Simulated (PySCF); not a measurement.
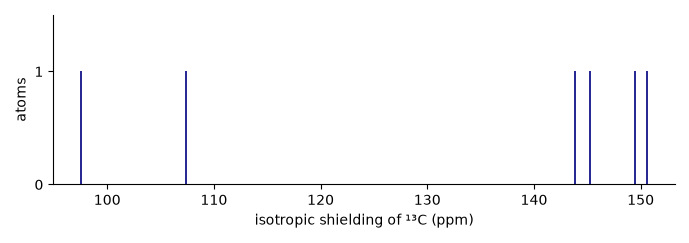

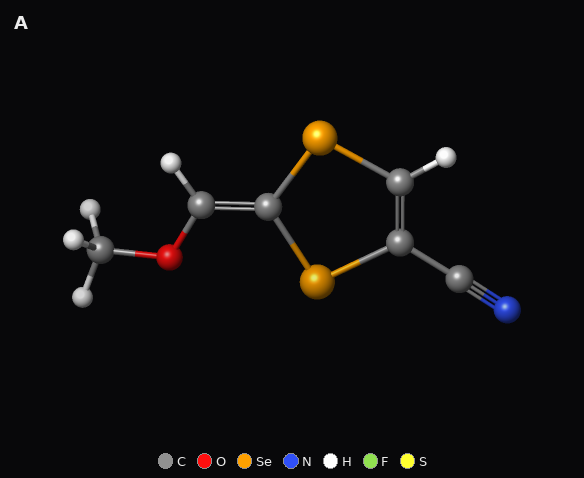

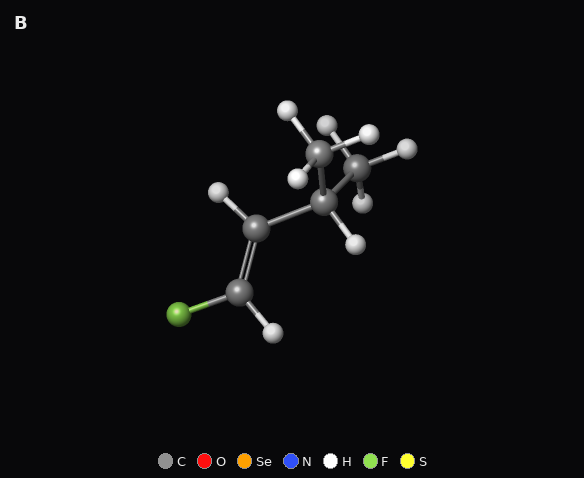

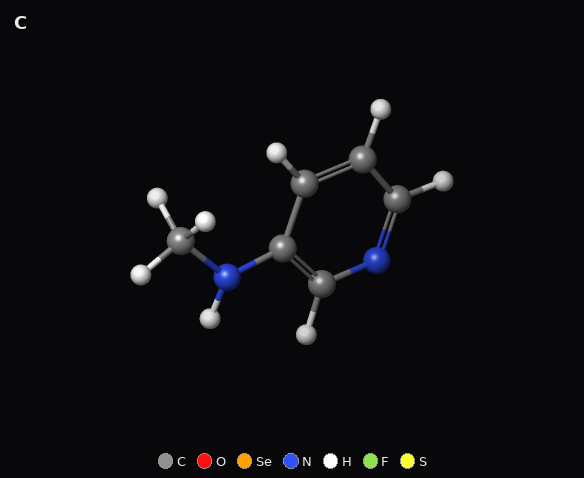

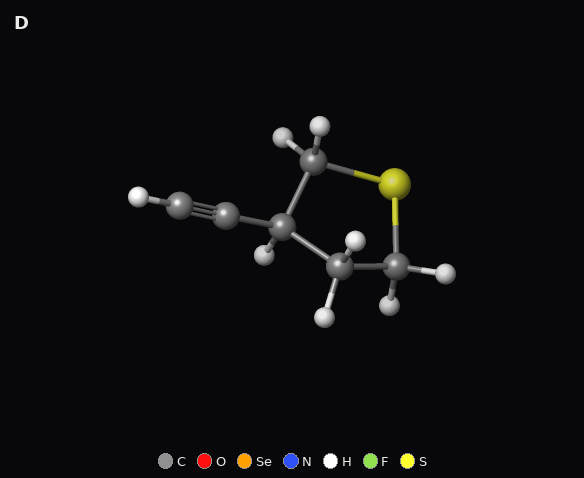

The sticks are computed shieldings of one of the molecules, for one fixed geometry (PBE0-D3(BJ)/def2-SVP) with near-equal lines merged to their mean. Low shielding means a high chemical shift. Method: GIAO ωB97X-D/pcSseg-1 NMR shielding, non-relativistic, gas phase (PySCF 2.14.0).

Question: Which molecule gives this pattern?

Answer: D, `C#C[C@@H]1CCSC1`. Its 6 C atoms give lines at 97.6, 107.4, 143.9, 145.2, 149.4, 150.6 ppm.

Run times: 4 timed runs behind this (wB97X-D/pcSseg-1 NMR shielding; inputs of 15 to 16 atoms) took 18 to 78 s of wall time each, on one thread (processor not recorded).
